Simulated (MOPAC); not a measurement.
**A workflow on SnClF (SMILES [F][Sn][Cl])**

We compute a series of 12 runs (PM3, PM6-D3H4) of SnClF. The setting varied is the surface segments, gnorm. 

The calculation is run with MOPAC 23.2.5.

2 further runs of the same task are left out: 2 set aside as unsound or not needed.

## Step 1: The system as given

The species is SnClF (3 atoms), meant as a singlet with charge 0. SMILES: `[F][Sn][Cl]`. The coordinates come from a PBE0-D4/def2-TZVP relaxation.

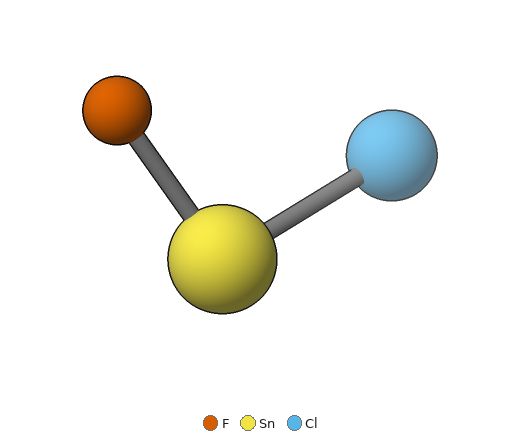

The structure, seen from a chosen angle (fluorine orange, tin yellow, chlorine blue).

## Step 2: Energy and forces at PM3 (COSMO water, surface segments 12) (run 1)

File clfsn.mop:

```
PM3 GRADIENTS EPS=78.4 DISP 1SCF NSPA=12 AUX(PRECISION=6) THREADS=1
ClFSn, PM3

F     0.000000  0    0.000000  0    0.000000  0   0   0   0
Sn    1.935108  1    0.000000  0    0.000000  0   1   0   0
Cl    2.359732  1   96.942220  1    0.000000  0   2   1   0
```

The run is started by

```sh
$ mopac clfsn.mop
```

clfsn.out, shortened:

```text
MOPAC v23.2.5
PM3 CALCULATION RESULTS
[...]
           Empirical Formula: F Sn Cl  =     3 atoms
      MOLECULAR POINT GROUP   :   Cs
[...]
     SCF FIELD WAS ACHIEVED
[...]
                              SUM =        -99.98441 KCAL/MOL = FINAL HEAT OF FORMATION
          VAN DER WAALS AREA      =        109.21 SQUARE ANGSTROMS
          TOTAL ENERGY            =       -841.14279 EV
          ELECTRONIC ENERGY       =       -534.41678 EV
          CORE-CORE REPULSION     =       -306.72601 EV
          DIELECTRIC ENERGY       =         -0.93315 EV
          COSMO AREA              =        109.21 SQUARE ANGSTROMS
          COSMO VOLUME            =         99.00 CUBIC ANGSTROMS
          GRADIENT NORM           =         17.60678          =       10.16528 PER ATOM
          IONIZATION POTENTIAL    =          9.899987 EV
          HOMO LUMO ENERGIES (EV) =         -9.900 -0.898
          NO. OF FILLED LEVELS    =          9
[...]
                             CARTESIAN COORDINATES
   1    F        0.000000000     0.000000000     0.000000000
   2   Sn        1.935108000     0.000000000     0.000000000
   3   Cl        2.220324907     2.342431734     0.000000000
           Empirical Formula: F Sn Cl  =     3 atoms
      MOLECULAR POINT GROUP   :   Cs
[...]
              NET ATOMIC CHARGES AND DIPOLE CONTRIBUTIONS
  ATOM NO.   TYPE          CHARGE      No. of ELECS.   s-Pop       p-Pop
    1          F          -0.483607        7.4836     1.71834     5.76526
    2         Sn           1.173734        2.8263     1.88606     0.94020
    3         Cl          -0.690128        7.6901     1.97331     5.71682
 DIPOLE           X         Y         Z       TOTAL
 POINT-CHG.     3.550    -7.765     0.000     8.538
 HYBRID        -1.801     1.469     0.006     2.324
 SUM            1.749    -6.295     0.006     6.534
[...]
 * JOB ENDED NORMALLY *
[...]
```

Wall time 0.04 s (1 thread of Arm Neoverse N1, shared host).

## Step 3: Energy and forces at PM3 (COSMO water, surface segments 32) (run 2)

File calc.mop:

```
PM3 1SCF EPS=78.4 DISP SINGLET NSPA=32 CHARGE=0 GRADIENTS AUX(PRECISION=9) THREADS=1
gradient of ClFSn

F     0.000000  0    0.000000  0    0.000000  0   0   0   0
Sn    1.935108  1    0.000000  0    0.000000  0   1   0   0
Cl    2.359732  1   96.942220  1    0.000000  0   2   1   0
```

The run is started by

```sh
$ mopac calc.mop
```

calc.out, shortened:

```text
MOPAC v23.2.5
PM3 CALCULATION RESULTS
[...]
           Empirical Formula: F Sn Cl  =     3 atoms
      MOLECULAR POINT GROUP   :   Cs
[...]
     SCF FIELD WAS ACHIEVED
[...]
                              SUM =        -97.63859 KCAL/MOL = FINAL HEAT OF FORMATION
          VAN DER WAALS AREA      =        109.21 SQUARE ANGSTROMS
          TOTAL ENERGY            =       -841.04107 EV
          ELECTRONIC ENERGY       =       -539.17091 EV
          CORE-CORE REPULSION     =       -301.87015 EV
          DIELECTRIC ENERGY       =         -0.80859 EV
          COSMO AREA              =        109.21 SQUARE ANGSTROMS
          COSMO VOLUME            =         99.00 CUBIC ANGSTROMS
          GRADIENT NORM           =         16.03420          =       9.25735 PER ATOM
          IONIZATION POTENTIAL    =          9.932319 EV
          HOMO LUMO ENERGIES (EV) =         -9.932 -1.074
          NO. OF FILLED LEVELS    =          9
[...]
                             CARTESIAN COORDINATES
   1    F        0.000000000     0.000000000     0.000000000
   2   Sn        1.935108000     0.000000000     0.000000000
   3   Cl        2.220324907     2.342431734     0.000000000
           Empirical Formula: F Sn Cl  =     3 atoms
      MOLECULAR POINT GROUP   :   Cs
[...]
              NET ATOMIC CHARGES AND DIPOLE CONTRIBUTIONS
  ATOM NO.   TYPE          CHARGE      No. of ELECS.   s-Pop       p-Pop
    1          F          -0.478541        7.4785     1.71674     5.76180
    2         Sn           1.158001        2.8420     1.88761     0.95439
    3         Cl          -0.679460        7.6795     1.97336     5.70610
 DIPOLE           X         Y         Z       TOTAL
 POINT-CHG.     3.517    -7.645     0.000     8.415
 HYBRID        -1.781     1.454     0.017     2.300
 SUM            1.736    -6.191     0.017     6.429
[...]
 * JOB ENDED NORMALLY *
[...]
```

Wall time 0.04 s (1 thread of Arm Neoverse N1, shared host).

Runs 3 to 7 aren't shown in full; the table further down has their settings and results.

## Step 4: A structure relaxation at PM6-D3H4 (run 8)

File input.mop:

```
PM6-D3H4 GNORM=2 CYCLES=400 DISP LBFGS AUX(PRECISION=6) THREADS=1
ClFSn optimise

F     -1.389600 1     0.223100 1    -0.744400 1
Sn     0.164300 1     0.898100 1     0.190700 1
Cl     1.214300 1    -1.186000 1     0.540500 1
```

The run is started by

```sh
$ mopac input.mop
```

input.out, shortened:

```text
MOPAC v23.2.5
PM6-D3H4 CALCULATION RESULTS
[...]
 *  GNORM      - EXIT WHEN GRADIENT NORM DROPS BELOW 2.000
[...]
           Empirical Formula: F Sn Cl  =     3 atoms
      MOLECULAR POINT GROUP   :   Cs
[...]
 CYCLE:     1 TIME:   0.008 TIME LEFT:  2.00D  GRAD.:    37.839 HEAT: -78.84408
[...]
 CYCLE:    11 TIME:   0.000 TIME LEFT:  2.00D  GRAD.:     1.566 HEAT: -79.87634
[...]
     HERBERTS TEST WAS SATISFIED IN BFGS
     SCF FIELD WAS ACHIEVED
[...]
                              SUM =        -79.87635 KCAL/MOL = FINAL HEAT OF FORMATION
          TOTAL ENERGY            =       -801.07624 EV
          ELECTRONIC ENERGY       =      -1330.69307 EV
          CORE-CORE REPULSION     =        529.61682 EV
          COSMO AREA              =        109.19 SQUARE ANGSTROMS
          COSMO VOLUME            =         99.12 CUBIC ANGSTROMS
          GRADIENT NORM           =          1.56572          =       0.90397 PER ATOM
          IONIZATION POTENTIAL    =          9.700343 EV
          HOMO LUMO ENERGIES (EV) =         -9.700 -1.593
          NO. OF FILLED LEVELS    =          9
          MOLECULAR WEIGHT        =        173.1414         POINT GROUP:  Cs
[...]
                             CARTESIAN COORDINATES
   1    F       -1.345546720     0.137820427    -0.728108492
   2   Sn        0.196803051     0.953118493     0.216038709
   3   Cl        1.137743669    -1.155738920     0.498869783
           Empirical Formula: F Sn Cl  =     3 atoms
      MOLECULAR POINT GROUP   :   Cs
[...]
              NET ATOMIC CHARGES AND DIPOLE CONTRIBUTIONS
  ATOM NO.   TYPE          CHARGE      No. of ELECS.   s-Pop       p-Pop       d-Pop
    1          F          -0.528668        7.5287     1.97782     5.55085
    2         Sn           0.937828        3.0622     1.86002     1.20215
    3         Cl          -0.409160        7.4092     1.99639     5.41100     0.00176
 DIPOLE           X         Y         Z       TOTAL
 POINT-CHG.     2.067     6.215     1.842     6.804
 HYBRID        -0.834    -2.793    -0.775     3.016
 SUM            1.234     3.422     1.067     3.790
[...]
 * JOB ENDED NORMALLY *
[...]
```

Run time: 0.06 s. Hardware: 1 thread of Arm Neoverse N1, shared host.

The path in brief:

```
step  energy from the first frame kept (eV)  largest force (eV/Å)
   0                                 0.0000                1.2094
   1                                -0.0006                1.1975
   2                                -0.0312                0.1402
   3                                -0.0006                1.1968
   4                                -0.0051                1.0930
   5                                -0.0294                0.2718
   6                                -0.0323                0.2041
   7                                -0.0371                0.2122
   8                                -0.0399                0.2041
   9                                -0.0437                0.1579
  10                                -0.0448                0.0487
```

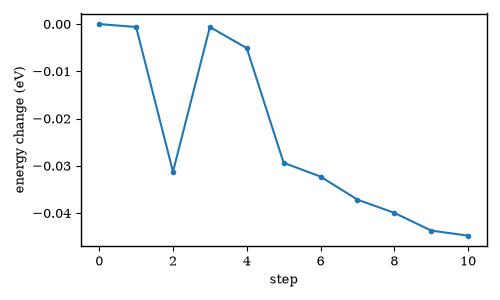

Energy along the run.

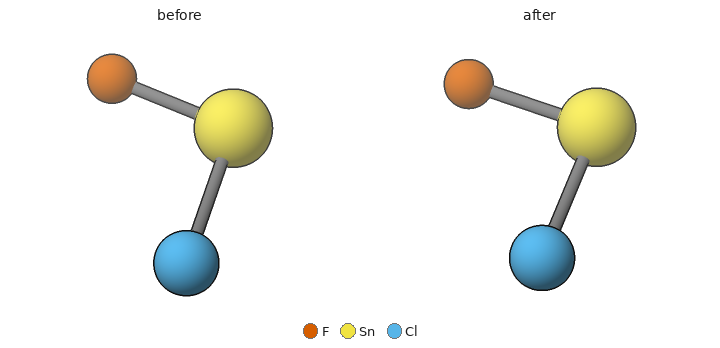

Before and after, at one scale.

After the run. Bond lengths: F1–Sn2 1.984 Å, Sn2–Cl3 2.327 Å. Angles: F1–Sn2–Cl3 90.0°.

Runs 9 to 11 aren't shown in full; the table further down has their settings and results.

## Step 5: A structure relaxation at PM6-D3H4 (run 12)

File job.mop:

```
PM6-D3H4 CYCLES=400 DISP LBFGS GNORM=0.02 AUX(PRECISION=6) THREADS=1
PM6-D3H4 optimise
[F][Sn][Cl]
F     -1.389600 +1     0.223100 +1    -0.744400 +1
Sn     0.164300 +1     0.898100 +1     0.190700 +1
Cl     1.214300 +1    -1.186000 +1     0.540500 +1
```

The run is started by

```sh
$ mopac job.mop
```

job.out, shortened:

```text
MOPAC v23.2.5
PM6-D3H4 CALCULATION RESULTS
[...]
 *  GNORM      - EXIT WHEN GRADIENT NORM DROPS BELOW 0.020
[...]
           Empirical Formula: F Sn Cl  =     3 atoms
      MOLECULAR POINT GROUP   :   Cs
[...]
 CYCLE:     1 TIME:   0.008 TIME LEFT:  2.00D  GRAD.:    37.839 HEAT: -78.84408
[...]
 CYCLE:    14 TIME:   0.008 TIME LEFT:  2.00D  GRAD.:     0.008 HEAT: -79.87793
[...]
     HERBERTS TEST WAS SATISFIED IN BFGS
     SCF FIELD WAS ACHIEVED
[...]
                              SUM =        -79.87793 KCAL/MOL = FINAL HEAT OF FORMATION
          TOTAL ENERGY            =       -801.07630 EV
          ELECTRONIC ENERGY       =      -1330.58356 EV
          CORE-CORE REPULSION     =        529.50726 EV
          COSMO AREA              =        109.17 SQUARE ANGSTROMS
          COSMO VOLUME            =         99.09 CUBIC ANGSTROMS
          GRADIENT NORM           =          0.00778          =       0.00449 PER ATOM
          IONIZATION POTENTIAL    =          9.696986 EV
          HOMO LUMO ENERGIES (EV) =         -9.697 -1.591
          NO. OF FILLED LEVELS    =          9
          MOLECULAR WEIGHT        =        173.1414         POINT GROUP:  Cs
[...]
                             CARTESIAN COORDINATES
   1    F       -1.346019080     0.140082648    -0.728161199
   2   Sn        0.195735673     0.951833717     0.215289925
   3   Cl        1.139283407    -1.156716366     0.499671275
           Empirical Formula: F Sn Cl  =     3 atoms
      MOLECULAR POINT GROUP   :   Cs
[...]
              NET ATOMIC CHARGES AND DIPOLE CONTRIBUTIONS
  ATOM NO.   TYPE          CHARGE      No. of ELECS.   s-Pop       p-Pop       d-Pop
    1          F          -0.528309        7.5283     1.97765     5.55066
    2         Sn           0.938244        3.0618     1.85990     1.20186
    3         Cl          -0.409934        7.4099     1.99640     5.41177     0.00176
 DIPOLE           X         Y         Z       TOTAL
 POINT-CHG.     2.054     6.212     1.834     6.795
 HYBRID        -0.837    -2.793    -0.777     3.018
 SUM            1.217     3.418     1.057     3.780
[...]
 * JOB ENDED NORMALLY *
[...]
```

It took 0.06 s on 1 thread of Arm Neoverse N1, shared host.

Step by step:

```
step  energy from the first frame kept (eV)  largest force (eV/Å)
   0                                 0.0000                1.2094
   1                                -0.0006                1.1975
   2                                -0.0312                0.1402
   3                                -0.0006                1.1968
   4                                -0.0051                1.0930
   5                                -0.0294                0.2718
   6                                -0.0323                0.2041
   7                                -0.0371                0.2122
   8                                -0.0399                0.2041
   9                                -0.0437                0.1579
  10                                -0.0448                0.0487
  11                                -0.0448                0.0066
  12                                -0.0448                0.0008
  13                                -0.0448                0.0002
```

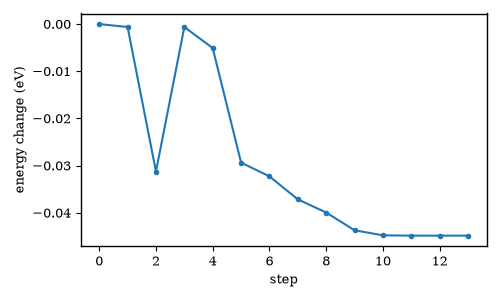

Energy along the run.

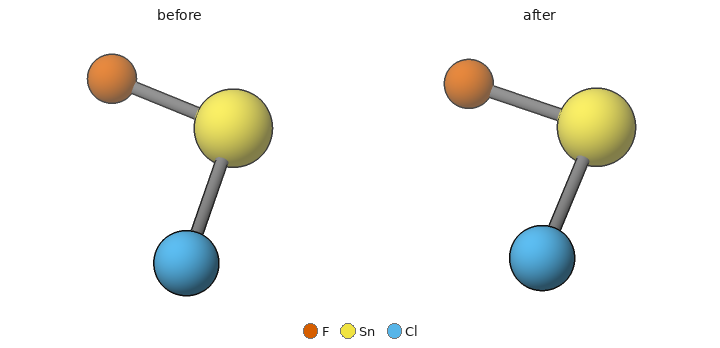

Before and after, at one scale.

After the run. Bond lengths: F1–Sn2 1.981 Å, Sn2–Cl3 2.327 Å. Angles: F1–Sn2–Cl3 90.1°.

## Step 6: All runs side by side

```
run                                    level  surface segments  gnorm  heat of formation (kcal/mol)  dipole moment (D)  HOMO energy (eV)  LUMO energy (eV)  wall time
  1   PM3 (COSMO water, surface segments 12)                12      –                        -99.98               6.53             -9.90             -0.90     0.04 s
  2   PM3 (COSMO water, surface segments 32)                32      –                        -97.64               6.43             -9.93             -1.07     0.04 s
  3   PM3 (COSMO water, surface segments 42)                42      –                        -97.34               6.40             -9.93             -1.09     0.04 s
  4   PM3 (COSMO water, surface segments 92)                92      –                        -96.80               6.36             -9.94             -1.13     0.04 s
  5  PM3 (COSMO water, surface segments 122)               122      –                        -96.66               6.35             -9.95             -1.14     0.04 s
  6  PM3 (COSMO water, surface segments 162)               162      –                        -96.55               6.34             -9.95             -1.14     0.04 s
  7  PM3 (COSMO water, surface segments 252)               252      –                        -96.45               6.33             -9.95             -1.15     0.06 s
  8                                 PM6-D3H4                 –      2                        -79.88               3.79             -9.70             -1.59     0.06 s
  9                                 PM6-D3H4                 –      1                        -79.88               3.78             -9.70             -1.59     0.06 s
 10                                 PM6-D3H4                 –    0.5                        -79.88               3.78             -9.70             -1.59     0.06 s
 11                                 PM6-D3H4                 –    0.1                        -79.88               3.78             -9.70             -1.59     0.06 s
 12                                 PM6-D3H4                 –   0.02                        -79.88               3.78             -9.70             -1.59     0.06 s
```

Convergence of the heat of formation of singlet SnClF with the surface segments, against the last point:

```
surface segments  from the last (mEh)  wall time
              12               -5.637     0.04 s
              32               -1.898     0.04 s
              42               -1.419     0.04 s
              92               -0.556     0.04 s
             122               -0.342     0.04 s
             162               -0.163     0.04 s
             252               +0.000     0.06 s
```

Convergence of the dipole moment of singlet SnClF with the surface segments, against the last point:

```
surface segments  from the last (D)  wall time
              12            +0.2028     0.04 s
              32            +0.0984     0.04 s
              42            +0.0689     0.04 s
              92            +0.0280     0.04 s
             122            +0.0166     0.04 s
             162            +0.0064     0.04 s
             252            +0.0000     0.06 s
```

## Step 7: Results

```
                                 quantity           value
run 12, PM6-D3H4: total energy at the end    -29.43901 Eh
          run 12, PM6-D3H4: dipole moment          3.78 D
            run 12, PM6-D3H4: HOMO energy        -9.70 eV
            run 12, PM6-D3H4: LUMO energy        -1.59 eV
          run 12, PM6-D3H4: HOMO–LUMO gap         8.11 eV
      run 12, PM6-D3H4: dispersion energy    -0.10 kJ/mol
      run 12, PM6-D3H4: heat of formation  -79.9 kcal/mol
```

**Reading.** For the heat of formation of singlet SnClF to stay within 5 mEh of the last point, 32 is the first point of the series from which all later ones do (0.04 s against 0.06 s). For the heat of formation of singlet SnClF to stay within 1 mEh of the last point, 92 is the first point of the series from which all later ones do (0.04 s against 0.06 s). For the dipole moment of singlet SnClF to stay within 0.1 D of the last point, 32 is the first point of the series from which all later ones do (0.04 s against 0.06 s). For the dipole moment of singlet SnClF to stay within 0.02 D of the last point, 122 is the first point of the series from which all later ones do (0.04 s against 0.06 s). Force-field and semi-empirical energies have zeros of their own, so their totals don't compare. All runs together took 0.6 s, the longest 0.06 s.
